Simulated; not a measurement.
**CH₅AlF₂: molecular dynamics (part 1 of 5)**

- system: CH₅AlF₂
- method: RHF/def2-SVP

It belongs to a series of runs on one base structure; here: dynamics from the highest image of the converged band.

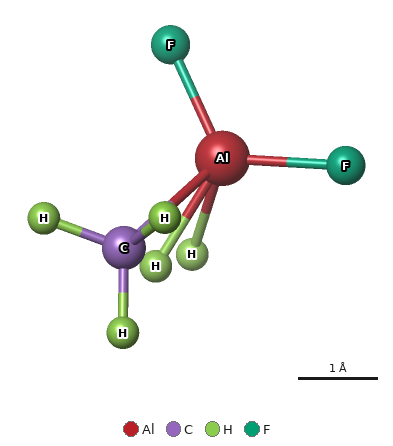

Fig. 1: The input geometry (ball-and-stick view, seen at a tilt). Sticks mark near contacts. Bond lengths as drawn: Al–C 2.09 Å, Al–F 1.64 to 1.65 Å, Al–H 1.64 to 1.73 Å and C–H 1.09 to 1.10 Å.

## Results in brief

- outcome: finished
- mean temperature over the second half: 1849 K
- trajectory: 200 steps, 100 fs
- ensemble: nve
- temperature in the input: 300.0 K
- time step: 0.5 fs
- potential energy (last step): −13100.2577 eV
- mean-field energy (last step): −13100.2577 eV
- largest force (length of the vector) (last step): 2.037 eV/Å
- hardware: 1 thread of Intel Xeon (Sapphire Rapids), 32 GiB of memory available, shared host
- wall time: 4.7 min
- peak memory: 0.16 GiB

So short a trajectory is not equilibrated.

## The input
```yaml
crystal:
  periodic: [false, false, false]
  atoms:
    - { symbol: Al, position_ang: [-0.08017, -0.357117, 0.135004] }
    - { symbol: C, position_ang: [-0.034434, -0.052354, 2.200481] }
    - { symbol: H, position_ang: [-1.028502, 0.121909, 2.614426] }
    - { symbol: H, position_ang: [0.586486, -0.554941, 2.944292] }
    - { symbol: H, position_ang: [0.451182, 0.91967, 2.028322] }
    - { symbol: F, position_ang: [1.33906, 0.032889, -0.600712] }
    - { symbol: F, position_ang: [-1.510987, 0.106122, -0.531261] }
    - { symbol: H, position_ang: [-0.091221, -2.015796, 0.624484] }
    - { symbol: H, position_ang: [-0.059614, -1.344082, 1.440663] }
basis:
  gaussian: { orbitals: def2-SVP }
hamiltonian:
  xc: hf
md:
  timestep: 0.5
  n_steps: 200
  ensemble: nve
  temperature: 300.0
  initial_velocities: maxwell_boltzmann
  seed: 7368
```

Launched with:
```bash
dft run input.yaml --threads 1 --pin off --max-ram 2048MiB --backend cpu --events-out ev --progress --plain --runs-dir out
```

## The program's output
```
Engine: dft, x86_64-unknown-linux-gnu
Functional definition: HF
  exchange = exact_x
  correlation = 0
878 factors; integrals over basis functions are off by at most 4.8e-4 eV
mean field evaluation 1: about -13095.0234 eV, gradient 4.2e1 eV
mean field evaluation 2: about -13095.0612 eV, gradient 4.2e1 eV
mean field evaluation 4: about -13098.5981 eV, gradient 2.6e0 eV
mean field evaluation 8: about -13098.6340 eV, gradient 4.6e-2 eV
mean field -13098.63399447 eV, -481.3659207239 hartree, gradient 3.3e-5 eV, S^2 0.000000; 0 other end points of the search recorded, 0 dependent functions left out
the calculation of the forces begins
reference -13098.63399447 eV, -481.3659207239 hartree; 21, 21 occupied and 64, 64 virtual orbitals, 878 factors
md step     0: t =     0.00 fs  T =   300.0 K  F+E_penalty+E_count = -13098.63399447 eV  E_kin = 0.271446 eV  conserved = -13098.36254848 eV  (33 SCF iters)
these checks for a lower state are left out or cut short: starts, cluster_reference, orbital_swaps, neighbouring_geometries, increment
878 factors; integrals over basis functions are off by at most 4.8e-4 eV
mean field evaluation 16: about -13098.6287 eV, gradient 3.1e-4 eV
mean field -13098.62867830 eV, -481.3657253580 hartree, gradient 6.1e-5 eV, S^2 0.000000; 0 other end points of the search recorded, 0 dependent functions left out
the calculation of the forces begins
reference -13098.62867830 eV, -481.3657253580 hartree; 21, 21 occupied and 64, 64 virtual orbitals, 878 factors
md step     1: t =     0.50 fs  T =   294.2 K  F+E_penalty+E_count = -13098.62867830 eV  E_kin = 0.266231 eV  conserved = -13098.36244738 eV  (33 SCF iters)
[... from here on the SCF iterations and repeated set-up lines of each step are left out, up to the last step ...]
md step     2: t =     1.00 fs  T =   278.6 K  F+E_penalty+E_count = -13098.61427112 eV  E_kin = 0.252040 eV  conserved = -13098.36223149 eV  (33 SCF iters)
md step     3: t =     1.50 fs  T =   256.5 K  F+E_penalty+E_count = -13098.59408292 eV  E_kin = 0.232111 eV  conserved = -13098.36197153 eV  (32 SCF iters)
md step     4: t =     2.00 fs  T =   232.6 K  F+E_penalty+E_count = -13098.57216786 eV  E_kin = 0.210435 eV  conserved = -13098.36173282 eV  (33 SCF iters)
md step     5: t =     2.50 fs  T =   210.8 K  F+E_penalty+E_count = -13098.55229130 eV  E_kin = 0.190732 eV  conserved = -13098.36155979 eV  (32 SCF iters)
md step     6: t =     3.00 fs  T =   194.2 K  F+E_penalty+E_count = -13098.53721001 eV  E_kin = 0.175739 eV  conserved = -13098.36147054 eV  (33 SCF iters)
md step     7: t =     3.50 fs  T =   184.5 K  F+E_penalty+E_count = -13098.52836657 eV  E_kin = 0.166908 eV  conserved = -13098.36145849 eV  (33 SCF iters)
md step     8: t =     4.00 fs  T =   181.8 K  F+E_penalty+E_count = -13098.52598299 eV  E_kin = 0.164485 eV  conserved = -13098.36149812 eV  (33 SCF iters)
md step     9: t =     4.50 fs  T =   185.6 K  F+E_penalty+E_count = -13098.52947084 eV  E_kin = 0.167920 eV  conserved = -13098.36155106 eV  (33 SCF iters)
md step    10: t =     5.00 fs  T =   195.1 K  F+E_penalty+E_count = -13098.53806048 eV  E_kin = 0.176489 eV  conserved = -13098.36157165 eV  (32 SCF iters)
md step    11: t =     5.50 fs  T =   210.0 K  F+E_penalty+E_count = -13098.55155325 eV  E_kin = 0.190038 eV  conserved = -13098.36151506 eV  (33 SCF iters)
md step    12: t =     6.00 fs  T =   231.8 K  F+E_penalty+E_count = -13098.57105482 eV  E_kin = 0.209700 eV  conserved = -13098.36135491 eV  (32 SCF iters)
md step    13: t =     6.50 fs  T =   263.3 K  F+E_penalty+E_count = -13098.59940040 eV  E_kin = 0.238282 eV  conserved = -13098.36111815 eV  (32 SCF iters)
md step    14: t =     7.00 fs  T =   309.3 K  F+E_penalty+E_count = -13098.64075612 eV  E_kin = 0.279826 eV  conserved = -13098.36092971 eV  (32 SCF iters)
md step    15: t =     7.50 fs  T =   373.3 K  F+E_penalty+E_count = -13098.69877768 eV  E_kin = 0.337741 eV  conserved = -13098.36103624 eV  (31 SCF iters)
md step    16: t =     8.00 fs  T =   454.6 K  F+E_penalty+E_count = -13098.77309821 eV  E_kin = 0.411357 eV  conserved = -13098.36174137 eV  (31 SCF iters)
md step    17: t =     8.50 fs  T =   543.9 K  F+E_penalty+E_count = -13098.85530906 eV  E_kin = 0.492154 eV  conserved = -13098.36315495 eV  (31 SCF iters)
md step    18: t =     9.00 fs  T =   622.9 K  F+E_penalty+E_count = -13098.92833804 eV  E_kin = 0.563632 eV  conserved = -13098.36470638 eV  (31 SCF iters)
md step    19: t =     9.50 fs  T =   675.4 K  F+E_penalty+E_count = -13098.97598169 eV  E_kin = 0.611145 eV  conserved = -13098.36483692 eV  (31 SCF iters)
md step    20: t =    10.00 fs  T =   710.2 K  F+E_penalty+E_count = -13099.00488767 eV  E_kin = 0.642575 eV  conserved = -13098.36231267 eV  (35 SCF iters)
md step    21: t =    10.50 fs  T =   771.5 K  F+E_penalty+E_count = -13099.05745779 eV  E_kin = 0.698081 eV  conserved = -13098.35937724 eV  (32 SCF iters)
md step    22: t =    11.00 fs  T =   901.6 K  F+E_penalty+E_count = -13099.17616524 eV  E_kin = 0.815756 eV  conserved = -13098.36040950 eV  (32 SCF iters)
md step    23: t =    11.50 fs  T =  1083.8 K  F+E_penalty+E_count = -13099.34520202 eV  E_kin = 0.980614 eV  conserved = -13098.36458816 eV  (32 SCF iters)
md step    24: t =    12.00 fs  T =  1254.2 K  F+E_penalty+E_count = -13099.50206926 eV  E_kin = 1.134864 eV  conserved = -13098.36720514 eV  (31 SCF iters)
md step    25: t =    12.50 fs  T =  1366.1 K  F+E_penalty+E_count = -13099.60282086 eV  E_kin = 1.236080 eV  conserved = -13098.36674100 eV  (32 SCF iters)
md step    26: t =    13.00 fs  T =  1419.0 K  F+E_penalty+E_count = -13099.64864637 eV  E_kin = 1.283955 eV  conserved = -13098.36469185 eV  (32 SCF iters)
md step    27: t =    13.50 fs  T =  1442.1 K  F+E_penalty+E_count = -13099.66746817 eV  E_kin = 1.304870 eV  conserved = -13098.36259786 eV  (32 SCF iters)
md step    28: t =    14.00 fs  T =  1469.2 K  F+E_penalty+E_count = -13099.69049960 eV  E_kin = 1.329329 eV  conserved = -13098.36117013 eV  (31 SCF iters)
md step    29: t =    14.50 fs  T =  1524.3 K  F+E_penalty+E_count = -13099.73980764 eV  E_kin = 1.379177 eV  conserved = -13098.36063086 eV  (32 SCF iters)
md step    30: t =    15.00 fs  T =  1616.5 K  F+E_penalty+E_count = -13099.82372650 eV  E_kin = 1.462648 eV  conserved = -13098.36107881 eV  (32 SCF iters)
md step    31: t =    15.50 fs  T =  1737.7 K  F+E_penalty+E_count = -13099.93494109 eV  E_kin = 1.572337 eV  conserved = -13098.36260445 eV  (31 SCF iters)
md step    32: t =    16.00 fs  T =  1861.6 K  F+E_penalty+E_count = -13100.04956377 eV  E_kin = 1.684452 eV  conserved = -13098.36511143 eV  (31 SCF iters)
md step    33: t =    16.50 fs  T =  1947.8 K  F+E_penalty+E_count = -13100.13018700 eV  E_kin = 1.762444 eV  conserved = -13098.36774342 eV  (31 SCF iters)
md step    34: t =    17.00 fs  T =  1959.7 K  F+E_penalty+E_count = -13100.14136901 eV  E_kin = 1.773154 eV  conserved = -13098.36821529 eV  (31 SCF iters)
md step    35: t =    17.50 fs  T =  1901.3 K  F+E_penalty+E_count = -13100.08446255 eV  E_kin = 1.720323 eV  conserved = -13098.36414003 eV  (32 SCF iters)
md step    36: t =    18.00 fs  T =  1843.2 K  F+E_penalty+E_count = -13100.02609417 eV  E_kin = 1.667723 eV  conserved = -13098.35837097 eV  (32 SCF iters)
md step    37: t =    18.50 fs  T =  1868.8 K  F+E_penalty+E_count = -13100.04959922 eV  E_kin = 1.690957 eV  conserved = -13098.35864245 eV  (32 SCF iters)
md step    38: t =    19.00 fs  T =  1974.7 K  F+E_penalty+E_count = -13100.15108149 eV  E_kin = 1.786725 eV  conserved = -13098.36435638 eV  (32 SCF iters)
md step    39: t =    19.50 fs  T =  2076.8 K  F+E_penalty+E_count = -13100.24700907 eV  E_kin = 1.879133 eV  conserved = -13098.36787629 eV  (32 SCF iters)
md step    40: t =    20.00 fs  T =  2111.9 K  F+E_penalty+E_count = -13100.27806482 eV  E_kin = 1.910905 eV  conserved = -13098.36715970 eV  (31 SCF iters)
md step    41: t =    20.50 fs  T =  2080.4 K  F+E_penalty+E_count = -13100.24700396 eV  E_kin = 1.882360 eV  conserved = -13098.36464402 eV  (31 SCF iters)
md step    42: t =    21.00 fs  T =  2018.2 K  F+E_penalty+E_count = -13100.18837511 eV  E_kin = 1.826071 eV  conserved = -13098.36230402 eV  (31 SCF iters)
md step    43: t =    21.50 fs  T =  1963.8 K  F+E_penalty+E_count = -13100.13766011 eV  E_kin = 1.776849 eV  conserved = -13098.36081078 eV  (34 SCF iters)
md step    44: t =    22.00 fs  T =  1943.2 K  F+E_penalty+E_count = -13100.11848010 eV  E_kin = 1.758206 eV  conserved = -13098.36027366 eV  (33 SCF iters)
md step    45: t =    22.50 fs  T =  1965.7 K  F+E_penalty+E_count = -13100.13937910 eV  E_kin = 1.778628 eV  conserved = -13098.36075114 eV  (33 SCF iters)
md step    46: t =    23.00 fs  T =  2022.8 K  F+E_penalty+E_count = -13100.19259186 eV  E_kin = 1.830264 eV  conserved = -13098.36232834 eV  (31 SCF iters)
md step    47: t =    23.50 fs  T =  2087.2 K  F+E_penalty+E_count = -13100.25337538 eV  E_kin = 1.888516 eV  conserved = -13098.36485959 eV  (31 SCF iters)
md step    48: t =    24.00 fs  T =  2118.6 K  F+E_penalty+E_count = -13100.28422078 eV  E_kin = 1.916957 eV  conserved = -13098.36726386 eV  (35 SCF iters)
md step    49: t =    24.50 fs  T =  2085.3 K  F+E_penalty+E_count = -13100.25380439 eV  E_kin = 1.886803 eV  conserved = -13098.36700174 eV  (34 SCF iters)
md step    50: t =    25.00 fs  T =  2002.6 K  F+E_penalty+E_count = -13100.17432431 eV  E_kin = 1.812007 eV  conserved = -13098.36231682 eV  (34 SCF iters)
md step    51: t =    25.50 fs  T =  1946.6 K  F+E_penalty+E_count = -13100.11906855 eV  E_kin = 1.761333 eV  conserved = -13098.35773568 eV  (35 SCF iters)
md step    52: t =    26.00 fs  T =  1981.3 K  F+E_penalty+E_count = -13100.15288658 eV  E_kin = 1.792762 eV  conserved = -13098.36012448 eV  (36 SCF iters)
md step    53: t =    26.50 fs  T =  2073.5 K  F+E_penalty+E_count = -13100.24208944 eV  E_kin = 1.876103 eV  conserved = -13098.36598686 eV  (34 SCF iters)
md step    54: t =    27.00 fs  T =  2134.6 K  F+E_penalty+E_count = -13100.29965118 eV  E_kin = 1.931464 eV  conserved = -13098.36818714 eV  (34 SCF iters)
md step    55: t =    27.50 fs  T =  2120.7 K  F+E_penalty+E_count = -13100.28524334 eV  E_kin = 1.918877 eV  conserved = -13098.36636589 eV  (34 SCF iters)
md step    56: t =    28.00 fs  T =  2051.6 K  F+E_penalty+E_count = -13100.21963127 eV  E_kin = 1.856306 eV  conserved = -13098.36332558 eV  (35 SCF iters)
md step    57: t =    28.50 fs  T =  1973.7 K  F+E_penalty+E_count = -13100.14674597 eV  E_kin = 1.785859 eV  conserved = -13098.36088655 eV  (34 SCF iters)
md step    58: t =    29.00 fs  T =  1928.1 K  F+E_penalty+E_count = -13100.10420715 eV  E_kin = 1.744564 eV  conserved = -13098.35964346 eV  (33 SCF iters)
md step    59: t =    29.50 fs  T =  1936.5 K  F+E_penalty+E_count = -13100.11182611 eV  E_kin = 1.752158 eV  conserved = -13098.35966823 eV  (33 SCF iters)
md step    60: t =    30.00 fs  T =  1998.6 K  F+E_penalty+E_count = -13100.16924558 eV  E_kin = 1.808332 eV  conserved = -13098.36091408 eV  (32 SCF iters)
md step    61: t =    30.50 fs  T =  2092.5 K  F+E_penalty+E_count = -13100.25662723 eV  E_kin = 1.893368 eV  conserved = -13098.36325894 eV  (31 SCF iters)
md step    62: t =    31.00 fs  T =  2178.7 K  F+E_penalty+E_count = -13100.33754008 eV  E_kin = 1.971321 eV  conserved = -13098.36621943 eV  (32 SCF iters)
md step    63: t =    31.50 fs  T =  2210.9 K  F+E_penalty+E_count = -13100.36868448 eV  E_kin = 2.000454 eV  conserved = -13098.36823071 eV  (31 SCF iters)
md step    64: t =    32.00 fs  T =  2165.5 K  F+E_penalty+E_count = -13100.32591541 eV  E_kin = 1.959383 eV  conserved = -13098.36653252 eV  (33 SCF iters)
md step    65: t =    32.50 fs  T =  2079.9 K  F+E_penalty+E_count = -13100.24268996 eV  E_kin = 1.881976 eV  conserved = -13098.36071393 eV  (31 SCF iters)
md step    66: t =    33.00 fs  T =  2043.8 K  F+E_penalty+E_count = -13100.20663470 eV  E_kin = 1.849272 eV  conserved = -13098.35736315 eV  (33 SCF iters)
md step    67: t =    33.50 fs  T =  2103.8 K  F+E_penalty+E_count = -13100.26500848 eV  E_kin = 1.903600 eV  conserved = -13098.36140892 eV  (32 SCF iters)
md step    68: t =    34.00 fs  T =  2203.9 K  F+E_penalty+E_count = -13100.36084140 eV  E_kin = 1.994153 eV  conserved = -13098.36668792 eV  (32 SCF iters)
md step    69: t =    34.50 fs  T =  2260.7 K  F+E_penalty+E_count = -13100.41314095 eV  E_kin = 2.045511 eV  conserved = -13098.36762971 eV  (31 SCF iters)
md step    70: t =    35.00 fs  T =  2247.9 K  F+E_penalty+E_count = -13100.39939062 eV  E_kin = 2.033927 eV  conserved = -13098.36546338 eV  (31 SCF iters)
md step    71: t =    35.50 fs  T =  2192.4 K  F+E_penalty+E_count = -13100.34658688 eV  E_kin = 1.983720 eV  conserved = -13098.36286683 eV  (31 SCF iters)
md step    72: t =    36.00 fs  T =  2134.9 K  F+E_penalty+E_count = -13100.29283030 eV  E_kin = 1.931730 eV  conserved = -13098.36109998 eV  (34 SCF iters)
md step    73: t =    36.50 fs  T =  2105.8 K  F+E_penalty+E_count = -13100.26574733 eV  E_kin = 1.905361 eV  conserved = -13098.36038650 eV  (34 SCF iters)
md step    74: t =    37.00 fs  T =  2117.8 K  F+E_penalty+E_count = -13100.27693042 eV  E_kin = 1.916267 eV  conserved = -13098.36066322 eV  (34 SCF iters)
md step    75: t =    37.50 fs  T =  2166.3 K  F+E_penalty+E_count = -13100.32200300 eV  E_kin = 1.960089 eV  conserved = -13098.36191430 eV  (34 SCF iters)
md step    76: t =    38.00 fs  T =  2229.2 K  F+E_penalty+E_count = -13100.38109637 eV  E_kin = 2.016991 eV  conserved = -13098.36410521 eV  (35 SCF iters)
md step    77: t =    38.50 fs  T =  2270.2 K  F+E_penalty+E_count = -13100.42082885 eV  E_kin = 2.054159 eV  conserved = -13098.36667013 eV  (34 SCF iters)
md step    78: t =    39.00 fs  T =  2252.2 K  F+E_penalty+E_count = -13100.40551963 eV  E_kin = 2.037824 eV  conserved = -13098.36769570 eV  (35 SCF iters)
md step    79: t =    39.50 fs  T =  2169.4 K  F+E_penalty+E_count = -13100.32742983 eV  E_kin = 1.962873 eV  conserved = -13098.36455709 eV  (34 SCF iters)
md step    80: t =    40.00 fs  T =  2079.3 K  F+E_penalty+E_count = -13100.24022204 eV  E_kin = 1.881392 eV  conserved = -13098.35883013 eV  (34 SCF iters)
md step    81: t =    40.50 fs  T =  2065.8 K  F+E_penalty+E_count = -13100.22738087 eV  E_kin = 1.869186 eV  conserved = -13098.35819464 eV  (35 SCF iters)
md step    82: t =    41.00 fs  T =  2137.0 K  F+E_penalty+E_count = -13100.29748018 eV  E_kin = 1.933607 eV  conserved = -13098.36387329 eV  (34 SCF iters)
md step    83: t =    41.50 fs  T =  2211.2 K  F+E_penalty+E_count = -13100.36876959 eV  E_kin = 2.000713 eV  conserved = -13098.36805653 eV  (34 SCF iters)
md step    84: t =    42.00 fs  T =  2217.0 K  F+E_penalty+E_count = -13100.37349654 eV  E_kin = 2.005956 eV  conserved = -13098.36754062 eV  (34 SCF iters)
md step    85: t =    42.50 fs  T =  2151.2 K  F+E_penalty+E_count = -13100.31113729 eV  E_kin = 1.946410 eV  conserved = -13098.36472717 eV  (35 SCF iters)
md step    86: t =    43.00 fs  T =  2053.6 K  F+E_penalty+E_count = -13100.22015680 eV  E_kin = 1.858128 eV  conserved = -13098.36202838 eV  (35 SCF iters)
md step    87: t =    43.50 fs  T =  1968.3 K  F+E_penalty+E_count = -13100.14131836 eV  E_kin = 1.780955 eV  conserved = -13098.36036326 eV  (36 SCF iters)
md step    88: t =    44.00 fs  T =  1924.3 K  F+E_penalty+E_count = -13100.10097953 eV  E_kin = 1.741122 eV  conserved = -13098.35985714 eV  (36 SCF iters)
md step    89: t =    44.50 fs  T =  1930.6 K  F+E_penalty+E_count = -13100.10734992 eV  E_kin = 1.746874 eV  conserved = -13098.36047620 eV  (36 SCF iters)
md step    90: t =    45.00 fs  T =  1976.3 K  F+E_penalty+E_count = -13100.15046398 eV  E_kin = 1.788240 eV  conserved = -13098.36222353 eV  (35 SCF iters)
md step    91: t =    45.50 fs  T =  2031.2 K  F+E_penalty+E_count = -13100.20277389 eV  E_kin = 1.837847 eV  conserved = -13098.36492666 eV  (34 SCF iters)
md step    92: t =    46.00 fs  T =  2051.4 K  F+E_penalty+E_count = -13100.22374224 eV  E_kin = 1.856179 eV  conserved = -13098.36756340 eV  (35 SCF iters)
md step    93: t =    46.50 fs  T =  2000.9 K  F+E_penalty+E_count = -13100.17809967 eV  E_kin = 1.810476 eV  conserved = -13098.36762320 eV  (36 SCF iters)
md step    94: t =    47.00 fs  T =  1890.2 K  F+E_penalty+E_count = -13100.07333842 eV  E_kin = 1.710298 eV  conserved = -13098.36304075 eV  (36 SCF iters)
md step    95: t =    47.50 fs  T =  1795.1 K  F+E_penalty+E_count = -13099.98212942 eV  E_kin = 1.624254 eV  conserved = -13098.35787542 eV  (36 SCF iters)
md step    96: t =    48.00 fs  T =  1789.0 K  F+E_penalty+E_count = -13099.97827389 eV  E_kin = 1.618756 eV  conserved = -13098.35951769 eV  (37 SCF iters)
md step    97: t =    48.50 fs  T =  1849.9 K  F+E_penalty+E_count = -13100.03909763 eV  E_kin = 1.673827 eV  conserved = -13098.36527107 eV  (36 SCF iters)
md step    98: t =    49.00 fs  T =  1892.4 K  F+E_penalty+E_count = -13100.07997823 eV  E_kin = 1.712274 eV  conserved = -13098.36770401 eV  (32 SCF iters)
md step    99: t =    49.50 fs  T =  1869.0 K  F+E_penalty+E_count = -13100.05724326 eV  E_kin = 1.691121 eV  conserved = -13098.36612210 eV  (32 SCF iters)
md step   100: t =    50.00 fs  T =  1795.0 K  F+E_penalty+E_count = -13099.98750753 eV  E_kin = 1.624142 eV  conserved = -13098.36336574 eV  (32 SCF iters)
md step   101: t =    50.50 fs  T =  1711.6 K  F+E_penalty+E_count = -13099.90996405 eV  E_kin = 1.548717 eV  conserved = -13098.36124742 eV  (32 SCF iters)
md step   102: t =    51.00 fs  T =  1654.5 K  F+E_penalty+E_count = -13099.85722387 eV  E_kin = 1.497014 eV  conserved = -13098.36021022 eV  (32 SCF iters)
md step   103: t =    51.50 fs  T =  1642.1 K  F+E_penalty+E_count = -13099.84598620 eV  E_kin = 1.485797 eV  conserved = -13098.36018943 eV  (32 SCF iters)
md step   104: t =    52.00 fs  T =  1674.9 K  F+E_penalty+E_count = -13099.87665233 eV  E_kin = 1.515512 eV  conserved = -13098.36114050 eV  (34 SCF iters)
md step   105: t =    52.50 fs  T =  1736.0 K  F+E_penalty+E_count = -13099.93388486 eV  E_kin = 1.570786 eV  conserved = -13098.36309899 eV  (32 SCF iters)
md step   106: t =    53.00 fs  T =  1791.9 K  F+E_penalty+E_count = -13099.98715439 eV  E_kin = 1.621371 eV  conserved = -13098.36578383 eV  (32 SCF iters)
md step   107: t =    53.50 fs  T =  1801.0 K  F+E_penalty+E_count = -13099.99739396 eV  E_kin = 1.629623 eV  conserved = -13098.36777097 eV  (32 SCF iters)
md step   108: t =    54.00 fs  T =  1740.3 K  F+E_penalty+E_count = -13099.94091654 eV  E_kin = 1.574632 eV  conserved = -13098.36628468 eV  (31 SCF iters)
md step   109: t =    54.50 fs  T =  1644.0 K  F+E_penalty+E_count = -13099.84824288 eV  E_kin = 1.487568 eV  conserved = -13098.36067489 eV  (31 SCF iters)
md step   110: t =    55.00 fs  T =  1599.0 K  F+E_penalty+E_count = -13099.80412304 eV  E_kin = 1.446796 eV  conserved = -13098.35732738 eV  (33 SCF iters)
md step   111: t =    55.50 fs  T =  1651.3 K  F+E_penalty+E_count = -13099.85552864 eV  E_kin = 1.494136 eV  conserved = -13098.36139277 eV  (32 SCF iters)
md step   112: t =    56.00 fs  T =  1744.2 K  F+E_penalty+E_count = -13099.94506399 eV  E_kin = 1.578228 eV  conserved = -13098.36683591 eV  (31 SCF iters)
```
